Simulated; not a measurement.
# Stack of In2S2 under alpha-Ga2Se3 ferroelectric layer, upper layer turned by 180° in a perpendicular field

What dipole does a perpendicular field induce in the stack of In2S2 under alpha-Ga2Se3 ferroelectric layer, upper layer turned by 180°, and does the gap follow? A positive field points along +c.

Method: plane-wave DFT, PBE-D3(BJ), built-in PAW.

### 1. Set-up

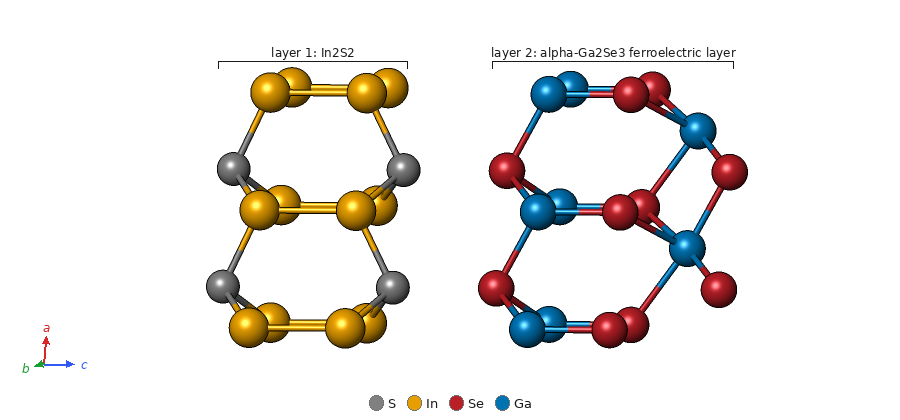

The cell as given, from the side, with the c axis across the page (sulfur grey, indium orange, selenium red, gallium blue). 2×1×1 cells are drawn. Some periodic images of atoms are drawn too.

The cell holds 9 atoms: 2 S, 2 In, 3 Se and 2 Ga. Cell: a = 3.870 Å, b = 3.870 Å, c = 60.233 Å, α = 90.0°, β = 90.0°, γ = 120.0°. Regions: layer 1: In2S2, 4 atoms (2 S and 2 In); layer 2: alpha-Ga2Se3 ferroelectric layer, 5 atoms (3 Se and 2 Ga). Vacuum lies along c.

### 2. Relaxation

The starting cell is a guess, so the in-plane lattice and the atoms are relaxed first, with the slab cut off from its images along the normal.

The input, input.yaml:

```yaml
crystal:
  lattice:
    - [3.87, 0.0, 0.0]
    - [-1.935, 3.3515183126, 0.0]
    - [0.0, 0.0, 60.23270454]
  atoms:
    - { symbol: S, position: [0.3333333333, 0.6666666667, 0.3785318985] }
    - { symbol: In, position: [0.0, 0.0, 0.3965665867] }
    - { symbol: In, position: [0.0, 0.0, 0.4437170512] }
    - { symbol: S, position: [0.3333333333, 0.6666666667, 0.4617517395] }
    - { symbol: Se, position: [0.3333333333, 0.6666666667, 0.5123886821] }
    - { symbol: Ga, position: [0.0, 0.0, 0.5329674697] }
    - { symbol: Se, position: [0.0, 0.0, 0.5731449782] }
    - { symbol: Ga, position: [0.6666666667, 0.3333333333, 0.6007152562] }
    - { symbol: Se, position: [0.3333333333, 0.6666666667, 0.6214681015] }
  periodic: [true, true, false]
kpoints:
  mp_grid: { grid: [12, 12, 1] }
hamiltonian:
  xc: pbe
  dispersion: d3bj
scf:
  occupations: { method: fermi_dirac, width: 0.05 }
  convergence: { dr2_threshold: 1.0e-09 }
relax:
  f_tol: 0.004
  max_steps: 90
  cell: {}
output:
  write_potential: true
  write_density: true
  volumetric_format: npy
```

On the command line:

```bash
$ dft run input.yaml --threads 4 --pin off --max-ram 6144MiB --backend cpu --events-out ev --progress --plain --runs-dir out
```

Numbers of over 12 decimals in the logs are rounded to 6 here.

Log:

```text
Warning: relax.cell: scf.convergence.dr2_threshold = 1e-9 eV is looser than the 1.48326351498e-10 eV advised for a relaxation that steers and ends on the stress (1e-10 eV for each atom of the cell: 9, times the square of relax.cell.stress_2d_tol = 0.05 N/m over 24.6 Å (the atoms' height at the walk's start and 5 Å past either face), 2.030e-2 GPa, over a crystal's default 0.05). What an SCF threshold leaves in a stress goes as its square root, and in the free energy as the threshold itself, and one threshold admits the most on a small cell: [figures from the program's tests cut] Set scf.convergence.dr2_threshold to 1.48326351498e-10 eV or tighter. [rest of the remark cut]
Engine: dft, x86_64-unknown-linux-gnu
Pseudopotentials: kind: paw
Pseudopotential: S, paw, valence charge 6, recommended cutoff 420 eV (normal), S.paw
Pseudopotential: In, paw, valence charge 13, recommended cutoff 420 eV (normal), In.paw
Pseudopotential: Se, paw, valence charge 16, recommended cutoff 420 eV (normal), Se.paw
Pseudopotential: Ga, paw, valence charge 13, recommended cutoff 420 eV (normal), Ga.paw
Functional definition: PBE
  parameter kappa = 0.804
  parameter beta = 0.066725
  exchange = pbe_x(kappa = kappa, mu = beta*pi^2/3)
  correlation = pbe_c(beta = beta)
Crystal: 9 atoms, lattice volume = 781.241 Å³
Basis set: ecut = 420 eV, 15405 PW (Γ), exchange–correlation on 54×54×810 points (8 copies of the dense FFT grid, shifted against one another)
Bands: 68, of which v1, the nominal top of the filled ones, is band 56 counted from 1 (55 counted from 0)
Symmetry: 6 space group operations
Space group: P3m1 (ITA 156), of the structure as read, at distance tolerance 9.2e-5 Å
k-points: 19 of 144 (time reversal used)
Non-local potential: S, projectors of the file, l = 0: 2, l = 1: 2, l = 2: 2
Non-local potential: In, projectors of the file, l = 0: 2, l = 1: 2, l = 2: 2, l = 3: 2
Non-local potential: Se, projectors of the file, l = 0: 2, l = 1: 2, l = 2: 3, l = 3: 1
Non-local potential: Ga, projectors of the file, l = 0: 2, l = 1: 2, l = 2: 3, l = 3: 1
PAW form: soft (Blöchl's): semilocal exchange-correlation on the pseudo side does not see the compensation charge
PAW one-centre angular grid: S, 110 points (default); XC on 64 Gauss nodes
PAW one-centre angular grid: In, 590 points (default); XC on 64 Gauss nodes
PAW one-centre angular grid: Se, 590 points (default); XC on 64 Gauss nodes
PAW one-centre angular grid: Ga, 590 points (default); XC on 64 Gauss nodes
Initial density: superposition of atomic densities (neutral atoms: chi_scale 0, normalization atom), corrected by the library's trained network
Initial wavefunctions: pseudopotential atomic-orbital guess
Functional: x = pbe(κ = 0.804, μ = 0.219515), c = pbe(β = 0.066725)
SCF iter   1: F=—  HF=-36979.661104 eV  |F-HF|=—  |Δ(HF+E_count)|=         —  Δρ=1.32e-3  dr2=3.78e-1  ethr=1.77e-3  ⟨swp⟩=10.7  Hψ=6762  notcnv=0  defer=25
preconditioner: auto → Resta (q_TF=auto, 1.974 Å⁻¹)  ε∞=1.8  [insulator: Δε(μ)=1.027 eV  Ē_g=13.826 eV  σ=0.050 eV  W_gap=1.00  n_scr=102 (ndim 8)  ℏωp=12.0 eV  f_vac=0.700  D(μ)=0.00/eV (n_scr^D=0)  ε∞_Penn≈1.8  vacuum switching on, ρ_ref=1.4e-2 e/Å³]
SCF iter   2: F=—  HF=-36980.038685 eV  |F-HF|=—  |Δ(HF+E_count)|=   3.78e-1  Δρ=7.22e-3  dr2=3.61e1  ethr=3.38e-4  ⟨swp⟩=4.5  Hψ=2379  notcnv=0  defer=91  recentre
preconditioner: auto → LDOS  [metal: Δε(μ)=0.015 eV  Ē_g=13.560 eV  σ=0.050 eV  W_gap=0.07  n_scr=102 (ndim 8)  ℏωp=12.0 eV  f_vac=0.700  D(μ)=5.85/eV (n_scr^D=22)  β→1.0]
SCF iter   3: F=—  HF=-36979.648181 eV  |F-HF|=—  |Δ(HF+E_count)|=   3.91e-1  Δρ=9.66e-4  dr2=2.51e-1  ethr=3.38e-4  ⟨swp⟩=4.0  Hψ=2012  notcnv=0  defer=60
SCF iter   4: F=—  HF=-36979.636031 eV  |F-HF|=—  |Δ(HF+E_count)|=   1.21e-2  Δρ=5.41e-4  dr2=1.18e-1  ethr=2.24e-4  ⟨swp⟩=2.0  Hψ=1724  notcnv=0  defer=76
SCF iter   5: F=—  HF=-36979.629827 eV  |F-HF|=—  |Δ(HF+E_count)|=   6.20e-3  Δρ=3.12e-4  dr2=4.96e-2  ethr=1.06e-4  ⟨swp⟩=2.1  Hψ=1462  notcnv=0  defer=76
SCF iter   6: F=—  HF=-36979.627778 eV  |F-HF|=—  |Δ(HF+E_count)|=   2.05e-3  Δρ=2.50e-4  dr2=2.80e-2  ethr=4.43e-5  ⟨swp⟩=1.9  Hψ=1324  notcnv=0  defer=74
SCF iter   7: F=—  HF=-36979.625771 eV  |F-HF|=—  |Δ(HF+E_count)|=   2.01e-3  Δρ=1.79e-4  dr2=7.38e-3  ethr=2.50e-5  ⟨swp⟩=2.1  Hψ=1751  notcnv=0  defer=84
SCF iter   8: F=—  HF=-36979.625319 eV  |F-HF|=—  |Δ(HF+E_count)|=   4.52e-4  Δρ=1.31e-4  dr2=4.23e-3  ethr=6.59e-6  ⟨swp⟩=1.8  Hψ=1482  notcnv=0  defer=85
SCF iter   9: F=—  HF=-36979.624870 eV  |F-HF|=—  |Δ(HF+E_count)|=   4.49e-4  Δρ=6.56e-5  dr2=9.65e-4  ethr=3.78e-6  ⟨swp⟩=2.1  Hψ=1405  notcnv=0  defer=85
SCF iter  10: F=—  HF=-36979.624793 eV  |F-HF|=—  |Δ(HF+E_count)|=   7.68e-5  Δρ=4.07e-5  dr2=2.40e-5  ethr=8.62e-7  ⟨swp⟩=2.5  Hψ=1720  notcnv=0  defer=86
SCF iter  11: F=—  HF=-36979.624760 eV  |F-HF|=—  |Δ(HF+E_count)|=   3.30e-5  Δρ=1.45e-5  dr2=4.77e-6  ethr=2.14e-8  ⟨swp⟩=2.9  Hψ=2427  notcnv=0  defer=86
SCF iter  12: F=—  HF=-36979.624917 eV  |F-HF|=—  |Δ(HF+E_count)|=   1.57e-4  Δρ=9.29e-6  dr2=1.05e-6  ethr=4.26e-9  ⟨swp⟩=2.8  Hψ=2170  notcnv=0  defer=89
SCF iter  13: F=—  HF=-36979.624917 eV  |F-HF|=—  |Δ(HF+E_count)|=   3.38e-7  Δρ=1.98e-6  dr2=6.36e-8  ethr=9.36e-10  ⟨swp⟩=2.8  Hψ=2486  notcnv=0  defer=89
SCF iter  14: F=—  HF=-36979.624917 eV  |F-HF|=—  |Δ(HF+E_count)|=   9.15e-9  Δρ=8.81e-7  dr2=2.08e-8  ethr=5.68e-11  ⟨swp⟩=2.9  Hψ=2490  notcnv=0  defer=89
SCF iter  15: F=-36979.624917 eV  HF=-36979.624917 eV  |F-HF|=2.68e-9  |Δ(HF+E_count)|=   1.14e-9  Δρ=3.41e-7  dr2=7.63e-10  ethr=1.00e-12  ⟨swp⟩=9.8  Hψ=10421  notcnv=0
SCF 1 converged in 15 iterations: F = -36979.624917 eV  dr2 = 7.63e-10
  greatest PAW one-centre occupation: 1.000 electrons in one spin orbital (limit 2), on the Se atom at site 8 (counted from 0), in its partial waves of l = 2
relax step   1: F+E_penalty+E_count = -36979.62491665 eV  Δ(F+E_penalty+E_count) = +0.000e0 eV  max|allowed force component| = 1.340e0 eV/Å  Δτ_max = 0.0000 Å  P = -1.059 N/m  Ω = 781.241 Å³  fix = [c, alpha, beta]  reactions: c -0.000 N/m  (15 SCF iters, accepted)
Crystal: 9 atoms, lattice volume = 776.968 Å³
Basis set: ecut = 420 eV, 15237 PW (Γ), exchange–correlation on 54×54×810 points (8 copies of the dense FFT grid, shifted against one another)
Initial density: handed on by an earlier stage of this run
Initial wavefunctions: those handed on with the density
iter 1 solved again at ethr=1.11e-4 eV; its pass at ethr=3.10e-3 eV (dr2=1.24e-1 eV) is discarded
[...]
relax step   4: F+E_penalty+E_count = -36979.97245927 eV  Δ(F+E_penalty+E_count) = -9.664e-3 eV  max|allowed force component| = 5.027e-1 eV/Å  Δτ_max = 0.2000 Å  P = +0.092 N/m  Ω = 764.619 Å³  energy of the carried Pulay correction = +9.071e-4 eV  fix = [c, alpha, beta]  reactions: c +0.000 N/m  (13 SCF iters, accepted)
[...]
relax step   5: F+E_penalty+E_count = -36979.99884124 eV  Δ(F+E_penalty+E_count) = -2.638e-2 eV  max|allowed force component| = 8.737e-2 eV/Å  Δτ_max = 0.0829 Å  P = -0.145 N/m  Ω = 763.090 Å³  energy of the carried Pulay correction = +9.915e-4 eV  fix = [c, alpha, beta]  reactions: c -0.000 N/m  (11 SCF iters, accepted)
[...]
relax step   6: F+E_penalty+E_count = -36979.99983753 eV  Δ(F+E_penalty+E_count) = -9.963e-4 eV  max|allowed force component| = 2.866e-2 eV/Å  Δτ_max = 0.0175 Å  P = -0.046 N/m  Ω = 762.087 Å³  energy of the carried Pulay correction = +1.047e-3 eV  fix = [c, alpha, beta]  reactions: c -0.000 N/m  (10 SCF iters, accepted)
[...]
relax step   7: F+E_penalty+E_count = -36979.99939250 eV  Δ(F+E_penalty+E_count) = +4.450e-4 eV  max|allowed force component| = 1.290e-1 eV/Å  Δτ_max = 0.0140 Å  P = +0.065 N/m  Ω = 761.669 Å³  energy of the carried Pulay correction = +1.070e-3 eV  fix = [c, alpha, beta]  (10 SCF iters, rejected (line search))
[...]
relax step   8: F+E_penalty+E_count = -36980.00000364 eV  Δ(F+E_penalty+E_count) = -1.661e-4 eV  max|allowed force component| = 3.733e-3 eV/Å  Δτ_max = 0.0067 Å  P = -0.010 N/m  Ω = 761.855 Å³  energy of the carried Pulay correction = +1.060e-3 eV  fix = [c, alpha, beta]  reactions: c -0.000 N/m  (10 SCF iters, accepted)
[...]
relax step   9: F+E_penalty+E_count = -36980.00011546 eV  Δ(F+E_penalty+E_count) = -1.118e-4 eV  max|allowed force component| = 2.710e-3 eV/Å  Δτ_max = 0.0145 Å  P = +0.003 N/m  Ω = 761.663 Å³  energy of the carried Pulay correction = +1.070e-3 eV  fix = [c, alpha, beta]  reactions: c +0.000 N/m  (10 SCF iters, accepted)
Initial wavefunctions: pseudopotential atomic-orbital guess (no wavefunctions were taken with the density)
iter 1 solved again at ethr=1.23e-7 eV; its pass at ethr=3.10e-3 eV (dr2=1.38e-4 eV) is discarded
SCF iter   1: F=—  HF=-36979.998956 eV  |F-HF|=—  |Δ(HF+E_count)|=         —  Δρ=1.75e-5  dr2=5.27e-7  ethr=1.23e-7  ⟨swp⟩=6.3  Hψ=13446  notcnv=0
SCF iter   2: F=—  HF=-36979.999042 eV  |F-HF|=—  |Δ(HF+E_count)|=   8.57e-5  Δρ=1.10e-5  dr2=3.04e-7  ethr=4.70e-10  ⟨swp⟩=3.3  Hψ=3206  notcnv=0
SCF iter   3: F=—  HF=-36979.999042 eV  |F-HF|=—  |Δ(HF+E_count)|=   1.45e-7  Δρ=2.23e-6  dr2=3.20e-8  ethr=2.71e-10  ⟨swp⟩=2.2  Hψ=2083  notcnv=0
SCF iter   4: F=—  HF=-36979.999042 eV  |F-HF|=—  |Δ(HF+E_count)|=   1.06e-9  Δρ=1.08e-6  dr2=1.22e-7  ethr=2.86e-11  ⟨swp⟩=3.0  Hψ=2626  notcnv=0
SCF iter   5: F=—  HF=-36979.999042 eV  |F-HF|=—  |Δ(HF+E_count)|=   1.09e-8  Δρ=4.58e-7  dr2=5.84e-9  ethr=2.86e-11  ⟨swp⟩=2.0  Hψ=1477  notcnv=0
SCF iter   6: F=-36979.999042 eV  HF=-36979.999042 eV  |F-HF|=1.14e-9  |Δ(HF+E_count)|=  9.53e-10  Δρ=2.04e-7  dr2=7.02e-10  ethr=1.00e-12  ⟨swp⟩=15.2  Hψ=11281  notcnv=0
SCF 10 converged in 6 iterations: F = -36979.999042 eV  dr2 = 7.02e-10
relax step  10: F+E_penalty+E_count = -36979.99904226 eV  Δ(F+E_penalty+E_count) = +1.073e-3 eV  max|allowed force component| = 2.726e-3 eV/Å  Δτ_max = 0.0000 Å  P = +0.005 N/m  Ω = 761.663 Å³  fix = [c, alpha, beta]  reactions: c +0.000 N/m  stress off target by 4.59e-3 N/m on what of the cell is left free  SCF on the basis re-selected at this cell (its energy is not comparable with the rows above)  (6 SCF iters)
basis re-selected at this cell: Δ(F+E_penalty+E_count) = +1.073e-3 eV, ΔP = +0.001 N/m vs the last step (what re-selecting the basis moved, of the pressure what is left beyond the Pulay correction that the steps carried, after the strain that the cell walked since its last selection, with what the two solves' SCF thresholds leave and, on support functions, any second-order correction that the steps lacked; it is no m [...]
WARN: The output density's exchange-correlation potential varies sharply where the density is thin. Do not read a vacuum level from v_tot or v_xc, or from such a field of the output density. On a cell that repeats whose density bears no net charge and no dipole along the vacuum's axis use v_es (v_loc + v_h of the components); under efield.dipole_correction with no amplitude use v_es + v_field, which holds any externa [...]
SCF converged after 6 iterations
Free energy (F): -36979.999042 eV
Harris-Foulkes:  -36979.999042 eV  (|F-HF|=1.14e-9)
Internal energy: -36979.998899 eV  (E = F + TS)
E sigma→0 (E₀):  -36979.998970 eV
Entropy (-TS):   -0.000144 eV (-0.016 meV/atom)
Fermi energy:    -5.196943 eV
--- Per-component energies (eV) ---
  E_band       = -2864.708435
  E_kinetic    = 1284.714285
  E_local      = -849588.537977  (includes V_loc(G=0)·N_el)
  E_nonlocal   = -141.548408
  E_hartree    = 423576.975080
  E_xc         = -1072.975725
  E_vxc        = -780.604422  (∫ρ·V_xc dr)
  E_paw        = -19228.240932  (= ΣΔE_a)
  E_vpaw       = -792.692993  (= ΣTr[D̂ρ^β])
  E_aug_tail   = -0.001957  (compensation charges beyond the density's cutoff)
  E_ewald      = 408191.930040
  E_disp       = -2.313304  (pairwise vdW)
  E_smearing   = -0.000144  (= −TS)
  E_closure    = -0.000000  (closes the sum)
  Σ components = -36979.999042   (vs F -36979.999042, Δ=0.00e0)
--- Forces (eV/Å), atoms counted from 1 ---
  atom   1  S      0.00000000     0.00000000    -0.00230510
  atom   2  In     0.00000000    -0.00000000     0.00107961
  atom   3  In     0.00000000    -0.00000000    -0.00173695
  atom   4  S      0.00000000     0.00000000     0.00271917
  atom   5  Se     0.00000000     0.00000000     0.00075723
  atom   6  Ga     0.00000000    -0.00000000     0.00100625
  atom   7  Se    -0.00000000     0.00000000     0.00272568
  atom   8  Ga    -0.00000000     0.00000000    -0.00262255
  atom   9  Se     0.00000000    -0.00000000    -0.00162414
  max |Σ_I F_I| component: 8.10e-7 eV/Å
--- 2D stress c σ (N/m, compression-positive) ---
        0.004588       0.000000       0.000000
        0.000000       0.004588       0.000000
        0.000000       0.000000       0.000000
  P = ½ c Tr σ = 0.0046 N/m
--- Band table (eV; the first three rows and the last of 19) ---
  k-point 0: bands = [... 52 lower, -5.8742, -5.8742, -5.7395, -5.7395, -4.9889, -4.4244, -3.5693, -3.4798, ... 8 higher]
  k-point 1: bands = [... 52 lower, -6.4630, -6.1785, -5.9331, -5.5767, -4.6631, -4.0046, -3.1727, -3.1194, ... 8 higher]
  k-point 2: bands = [... 52 lower, -6.6884, -6.6029, -6.3728, -5.5218, -4.1459, -3.5290, -2.8812, -2.8018, ... 8 higher]
  k-point 18: bands = [... 52 lower, -7.8895, -7.7861, -7.4914, -5.9810, -4.3335, -3.5015, -3.4310, -2.9430, ... 8 higher]
  the weakly bound empty levels are not read free of the cell's end (no_gap_told)
--- Relaxed structure (9 steps of the walk, 8 accepted, 1 SCFs on fresh bases) ---
  F+E_penalty+E_count = -36979.99904226 eV   max|allowed force component| = 2.726e-3 eV/Å   (the final SCF, on the basis selected at the relaxed cell)
  cell:  # Å, volume = 761.6629 Å³
    - [3.821201, 0, 0]
    - [-1.910601, 3.309257, 0]
    - [0, 0, 60.23270454]
  atoms:
    - { symbol: S, position: [0.333333, 0.666667, 0.370978] }
    - { symbol: In, position: [-9.973012029086773e-18, -3.8449741135798016e-17, 0.391307] }
    - { symbol: In, position: [-1.022554292661793e-17, -3.8954802930860334e-17, 0.437698] }
    - { symbol: S, position: [0.333333, 0.666667, 0.458008] }
    - { symbol: Se, position: [0.333333, 0.666667, 0.519512] }
    - { symbol: Ga, position: [-6.405925481407209e-18, -3.131556804043889e-17, 0.538434] }
    - { symbol: Se, position: [-6.827405265742154e-18, -3.2158527609108783e-17, 0.577344] }
    - { symbol: Ga, position: [0.666667, 0.333333, 0.603654] }
    - { symbol: Se, position: [0.333333, 0.666667, 0.624317] }
```

Elapsed: 11 min, on 4 threads of AMD EPYC (Zen 3), shared host; peak memory 1.9 GiB; 41 min of CPU time.

The steps of the relaxation:

| step | energy less that of the first step (eV) | largest force component (eV/Å) | volume (Å³) |
| --- | --- | --- | --- |
| 1 | 0.0000 | 1.3401 | 781.24 |
| 2 | -0.2384 | 0.8762 | 776.97 |
| 3 | -0.3379 | 0.2277 | 773.86 |
| 4 | -0.3475 | 0.5027 | 764.62 |
| 5 | -0.3739 | 0.0874 | 763.09 |
| 6 | -0.3749 | 0.0287 | 762.09 |
| 7 | -0.3745 | 0.1290 | 761.67 |
| 8 | -0.3751 | 0.0037 | 761.86 |
| 9 | -0.3752 | 0.0027 | 761.66 |
| 10* | -0.3741 | 0.0027 | 761.66 |

Relaxation steps marked * repeat the geometry before them on a plane-wave basis chosen anew for their cell, so energy and pressure can jump there. Relaxation step 7 was tried and not accepted.

Forces are held to the 6 operations that the run works with; a distortion that breaks them can't arise in this run.

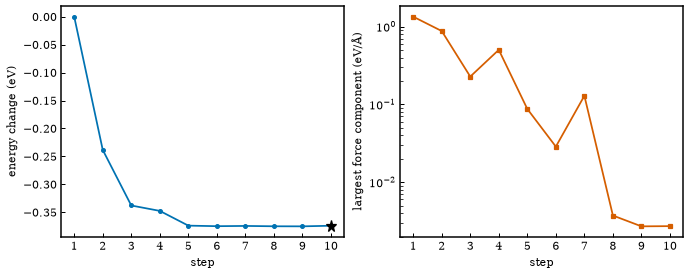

Energy and largest force along the relaxation. Stars mark steps on a basis chosen anew.

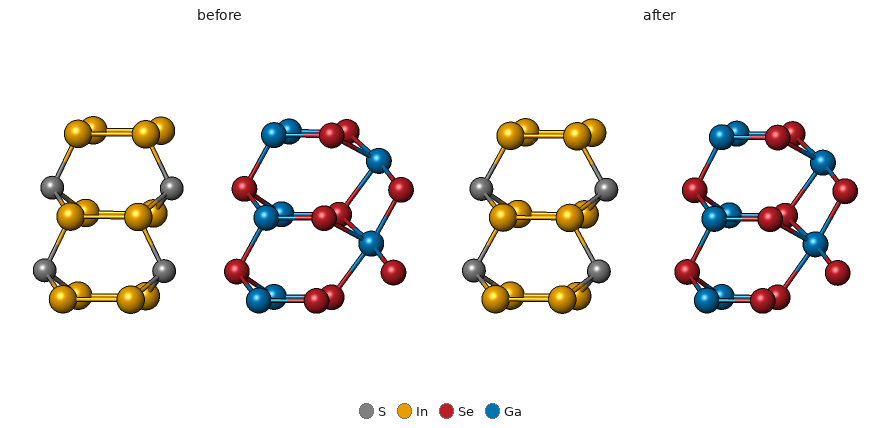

The structure before and after the relaxation, drawn at the same scale.

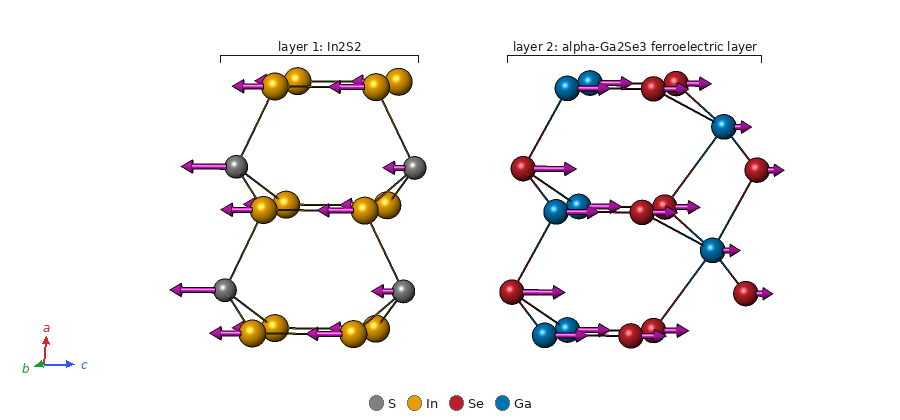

Displacements in the relaxation, exaggerated, measured against the changing cell; the longest in the cell stands for 0.46 Å. 2×1×1 cells are drawn. Some periodic images of atoms are drawn too.

| cell as run | before | after | change |
| --- | --- | --- | --- |
| a (Å) | 3.870 | 3.821 | -1.3 % |
| b (Å) | 3.870 | 3.821 | -1.3 % |

The atoms that moved most (Å, along periodic axes as changes of fractional coordinates times the final cell, across vacuum about the mean position):

| atom | dx | dy | dz | length |
| --- | --- | --- | --- | --- |
| S1 | 0.000 | 0.000 | -0.455 | 0.455 |
| Se5 | 0.000 | 0.000 | 0.429 | 0.429 |
| In3 | 0.000 | 0.000 | -0.363 | 0.363 |
| Ga6 | 0.000 | 0.000 | 0.329 | 0.329 |
| In2 | 0.000 | 0.000 | -0.317 | 0.317 |
| Se7 | 0.000 | 0.000 | 0.253 | 0.253 |
| S4 | 0.000 | 0.000 | -0.225 | 0.225 |
| Ga8 | 0.000 | 0.000 | 0.177 | 0.177 |

Final coordinates:

```cif
data_structure
_symmetry_space_group_name_H-M 'P 1'
_symmetry_Int_Tables_number 1
_cell_length_a 3.8212
_cell_length_b 3.8212
_cell_length_c 60.2327
_cell_angle_alpha 90.000
_cell_angle_beta 90.000
_cell_angle_gamma 120.000
_cell_volume 761.66
loop_
_atom_site_label
_atom_site_type_symbol
_atom_site_fract_x
_atom_site_fract_y
_atom_site_fract_z
_atom_site_occupancy
S1 S 0.33333 0.66667 0.37098 1
In2 In 0.00000 0.00000 0.39131 1
In3 In 0.00000 0.00000 0.43770 1
S4 S 0.33333 0.66667 0.45801 1
Se5 Se 0.33333 0.66667 0.51951 1
Ga6 Ga 0.00000 0.00000 0.53843 1
Se7 Se 0.00000 0.00000 0.57734 1
Ga8 Ga 0.66667 0.33333 0.60365 1
Se9 Se 0.33333 0.66667 0.62432 1
```

Numbers from this step:

| Quantity | Value |
| --- | --- |
| energy at zero smearing | -36979.9990 eV |

The lattice constant a goes from 3.870 to 3.821 Å.

(Continued in part 2 of 2.)

[Logs are printed without paths, hosts, clocks, repeated set-up lines and the standing remarks that a program may print on its own settings, such as how far it seeks lower states.]

[Hosts, paths, dates, database ids (printed as entryN), source tags and the programs' standing remarks are cut or masked in the printed files.]

[Maps of the electrostatic potential energy from the program leave out the sawtooth potential of an applied field or a dipole correction, so their vacuum need not be flat; planar profiles and work functions include it.]
